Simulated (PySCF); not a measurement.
Core-level calculation of C3H5N3Si

- system: C3H5N3Si
- method: delta-SCF UKS B3LYP, pcX-2 on the ionised atom, pcseg-1 elsewhere, spin-free X2C (PySCF 2.14.0)

Figures and captions count atoms from 1; the log counts them from 0 in places.

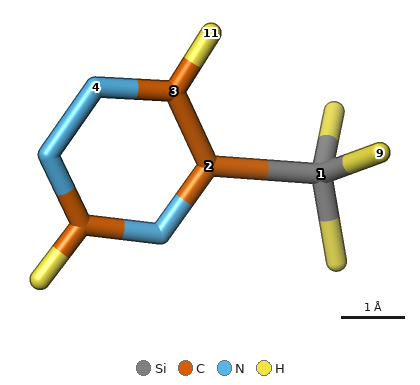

*The structure as given in the input (stick view, seen at a tilt; atoms are numbered from 1 in the order of the input).*

Bond lengths as drawn: C–C 1.41 Å, C–H 1.10 Å, C–N 1.33 Å, C–Si 1.90 Å, H–Si 1.49 Å and N–N 1.32 Å.

## Summary

| quantity | value |
| --- | --- |
| outcome | converged |
| hardware | 1 CPU thread, shared host |
| wall time | 1.9 min |
| peak memory | 0.65 GiB |

## Input
```
{"job": {"kind": "xps", "xc": "B3LYP"}, "charge": 0, "multiplicity": 1}
Si     1.626473     0.629330    -0.076596
C     -0.267643     0.811491    -0.023574
C     -0.920431     2.055616     0.015665
N     -2.242141     2.159869     0.054265
N     -2.962568     1.058326     0.054894
C     -2.328718    -0.109549     0.015759
N     -1.010275    -0.296457    -0.023474
H      1.967264    -0.817192    -0.111480
H      2.208233     1.285626     1.132365
H      2.144559     1.328457    -1.290615
H     -0.368028     3.001300     0.016810
H     -2.968212    -0.999078     0.016970
```

The first line tells a small driver script what to run in PySCF; the rest is the geometry in Å.

Launch command:
```bash
OMP_NUM_THREADS=1 python <driver script> task.json out
```

## Output
```
ground state, core basis on atom 0 (Si), 169 functions
  cycle   1  E = -571.71327689  |g| = 3.07e-01
  cycle   2  E = -571.71376936  |g| = 3.14e-01
  cycle   3  E = -571.73169341  |g| = 1.16e-01
  cycle   4  E = -571.73435684  |g| = 3.12e-02
  cycle   5  E = -571.73456179  |g| = 1.34e-02
  cycle   6  E = -571.73460471  |g| = 2.94e-03
  cycle   7  E = -571.73460715  |g| = 1.47e-03
  cycle   8  E = -571.73460746  |g| = 2.86e-04
  E(ground) = -571.73460856 Eh
hole in Si 1s of atom 0
  cycle   1  E = -502.82652477  |g| = 4.39e+00
  cycle   2  E = -501.82784311  |g| = 2.47e+00
[... 10 cycles left out ...]
  E(ion) = -503.90503117 Eh   <S^2> = 0.7519   hole on atom = 1.000   binding energy = 1845.737 eV
hole in Si 2p of atom 0
[... 11 cycles left out ...]
  E(ion) = -567.78304098 Eh   <S^2> = 0.7526   hole on atom = 1.002   binding energy = 107.528 eV
  2p3/2 = 107.311 eV   2p1/2 = 107.929 eV
ground state, core basis on atom 1 (C), 158 functions
[... 6 cycles left out ...]
  E(ground) = -571.67217969 Eh
hole in C 1s of atom 1
[... 13 cycles left out ...]
  E(ion) = -560.93922329 Eh   <S^2> = 0.7719   hole on atom = 1.000   binding energy = 292.059 eV
ground state, core basis on atom 2 (C), 158 functions
[... 6 cycles left out ...]
  E(ground) = -571.67226449 Eh
hole in C 1s of atom 2
[... 11 cycles left out ...]
  E(ion) = -560.93624465 Eh   <S^2> = 0.7669   hole on atom = 1.000   binding energy = 292.142 eV
ground state, core basis on atom 3 (N), 158 functions
[... 6 cycles left out ...]
  E(ground) = -571.68235486 Eh
hole in N 1s of atom 3
[... 12 cycles left out ...]
  E(ion) = -556.75189442 Eh   <S^2> = 0.7673   hole on atom = 1.000   binding energy = 406.279 eV
ground state, core basis on atom 4 (N), 158 functions
[... 6 cycles left out ...]
  E(ground) = -571.68200267 Eh
hole in N 1s of atom 4
[... 11 cycles left out ...]
  E(ion) = -556.76472640 Eh   <S^2> = 0.7659   hole on atom = 1.000   binding energy = 405.920 eV
ground state, core basis on atom 5 (C), 158 functions
[... 6 cycles left out ...]
  E(ground) = -571.67341372 Eh
hole in C 1s of atom 5
[... 12 cycles left out ...]
  E(ion) = -560.91250726 Eh   <S^2> = 0.7704   hole on atom = 1.000   binding energy = 292.819 eV
ground state, core basis on atom 6 (N), 158 functions
[... 6 cycles left out ...]
  E(ground) = -571.67999494 Eh
hole in N 1s of atom 6
[... 2 cycles left out ...]
  cycle   3  E = -556.04994687  |g| = 1.17e+00
  cycle   4  E = -556.66013272  |g| = 4.90e-01
  cycle   5  E = -556.75162315  |g| = 1.98e-01
  cycle   6  E = -556.76917864  |g| = 8.43e-02
  cycle   7  E = -556.77286673  |g| = 1.98e-02
  cycle   8  E = -556.77301886  |g| = 7.23e-03
  cycle   9  E = -556.77304462  |g| = 2.39e-03
  cycle  10  E = -556.77304768  |g| = 9.20e-04
  cycle  11  E = -556.77304954  |g| = 6.39e-04
  cycle  12  E = -556.77304994  |g| = 3.01e-04
  E(ion) = -556.77311386 Eh   <S^2> = 0.7635   hole on atom = 1.000   binding energy = 405.637 eV
```

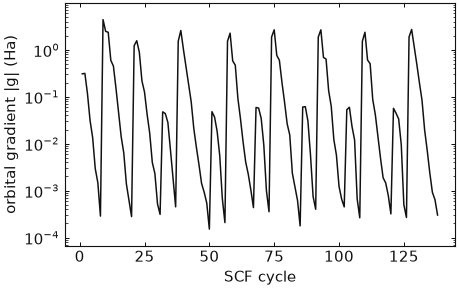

*Convergence of the self-consistent field: orbital gradient |g| against the SCF cycle.*

All cycles printed in the log are drawn one after another.

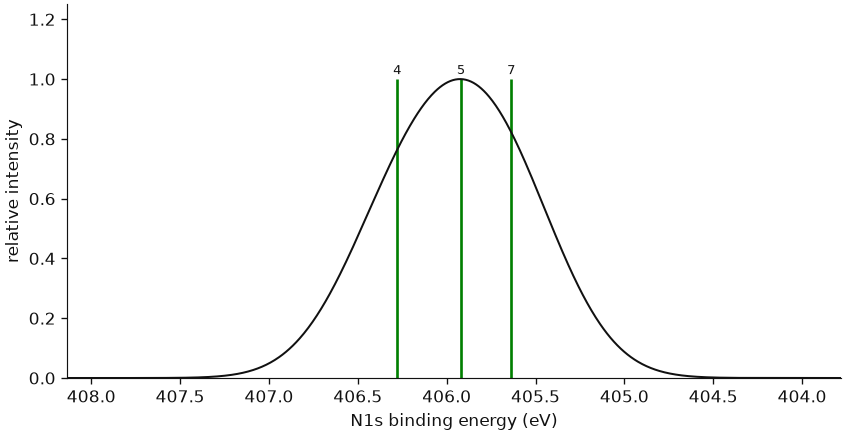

*N1s binding energies by ΔSCF of the atoms computed, labelled by atom number, with a Gaussian envelope of 0.8 eV full width.*

They run from 405.64 eV (atom 7) to 406.28 eV (atom 4).

Hardware: one thread of Arm Neoverse N1. The machine was shared with other jobs.
